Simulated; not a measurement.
# Relaxation around Hf on the In site in InP

Hf on the In site in InP, a crystal with space group F4̄3m: neutral, in a supercell of 54 atoms whose total spin moment was set to 1 μB. The atoms were relaxed with r²SCAN.

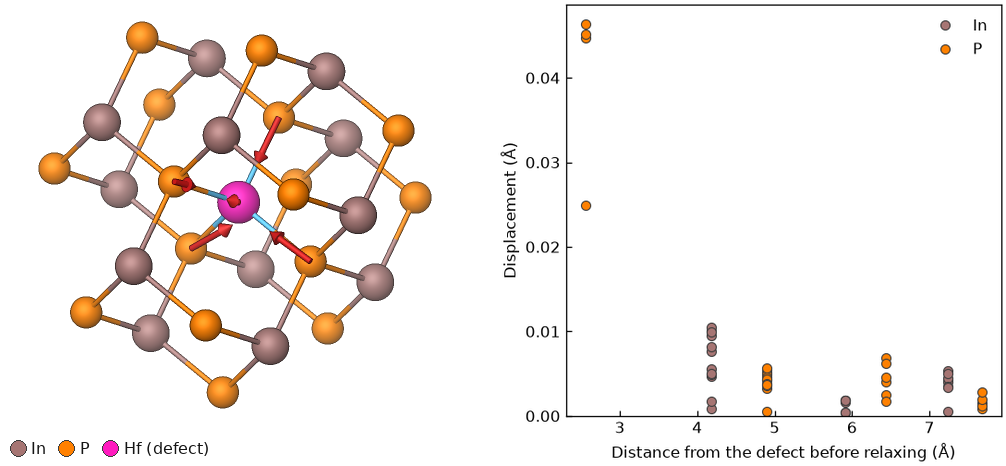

Left: the surroundings of the defect before relaxing, with arrows 32 times as long as the displacements. Right: how far each other atom moves.

The nearest neighbours of the Hf atom are four P. Their distance from it shrinks from 2.56 to 2.52 Å on average. The largest displacement of another atom is 0.05 Å; beyond 6.3 Å, half the shortest distance between a defect and its periodic image, no atom moves by more than 0.01 Å.

Cost of the run (relaxation of atoms, r2SCAN, spin-polarised, HfIn26P27, 54 atoms, k-mesh 2×2×2, cutoff 500 eV): 41 min of wall time on 4 threads of Intel Xeon Platinum 8259CL at 2.50GHz (Skylake/Cascade Lake), shared host.
